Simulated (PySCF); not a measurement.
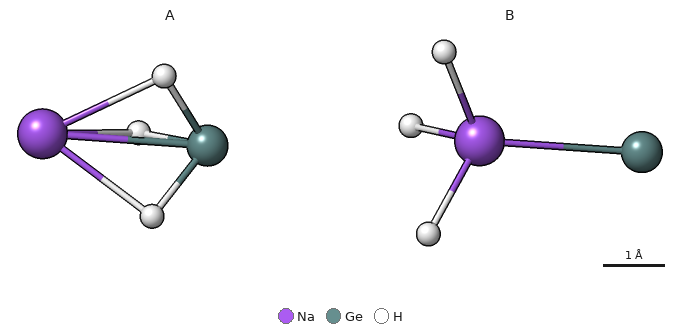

Two geometries of NaGeH3, drawn at one scale. One is the start of a relaxation, the other its converged end. The picture is a ball-and-stick view, seen at a tilt.

Method: RKS PBE-D4/def2-SVP, density fitting in PySCF 2.14.0. 

> Which of the two is the end point?

Structure A is the relaxed one. It is one of the separated reactants of a reaction. Over 19 geometry steps the energy falls by 219.7 kcal/mol. The largest move after the best rigid fit is that of the Na atom, 1.64 Å. By element the largest moves are Na 1.64 Å, Ge 1.60 Å, H 1.15 Å. Among the contacts that change: Ge–H 4.032 → 1.656 Å, H–Na 1.970 → 2.300 Å, H–Na 1.970 → 2.268 Å, Ge–Na 2.749 → 2.787 Å. Among the angles between lasting bonds that change: Ge–Na–H 116.4° → 36.4°, H–Na–H 101.8° → 61.6°.

Run time: the PySCF run behind this (5 atoms in its input) took 81 s of wall time on 2 threads of Arm Neoverse V1. The host was shared, so the time is rough.
